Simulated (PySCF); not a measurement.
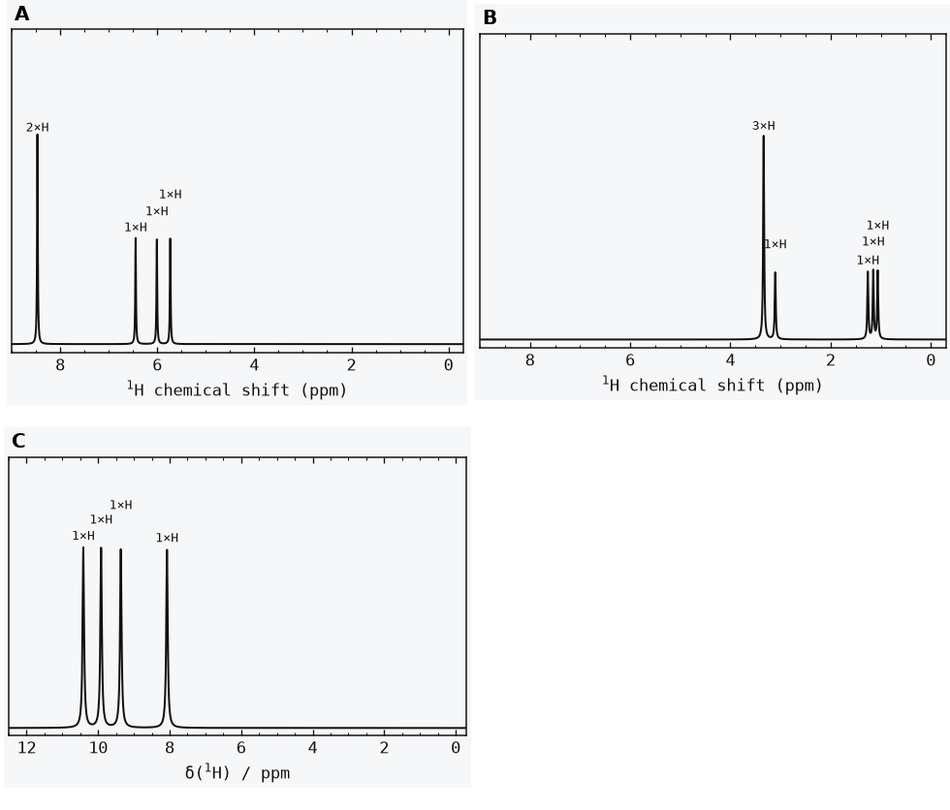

GIAO shifts, PBE0/pcSseg-1 (IEF-PCM benzene) with PySCF, at a PBE0-D3(BJ)/def2-SVP geometry (no frequency check), against TMS for ¹H computed at the same level. fully decoupled, line heights follow the number of nuclei, widths are arbitrary (no quadrupolar broadening); values of one conformer, averaged over methyl-type rotors and exact or near symmetry; other conformers aren't averaged in.

**Pair each panel with its molecule.**
1. C₄H₅P, SMILES C=CP1C=C1
2. C₅H₇F₃O, SMILES CO[C@@H]1C[C@H]1C(F)(F)F
3. C₆H₄FOP, SMILES O=Cc1cpccc1F

A: 1 (8.47 (2 H), 6.45 (1 H), 6.01 (1 H), 5.73 (1 H) ppm)
B: 2 (3.34 (3 H), 3.11 (1 H), 1.26 (1 H), 1.15 (1 H), 1.06 (1 H) ppm)
C: 3 (10.41 (1 H), 9.92 (1 H), 9.37 (1 H), 8.07 (1 H) ppm)

Run times: 3 timed runs behind this (PBE0/pcSseg-1 NMR shielding; inputs of 10 to 16 atoms) needed 9.8 to 45 s of wall time each, on one thread of various AMD EPYC and Intel Xeon processors. The hosts were shared, so the times are rough.
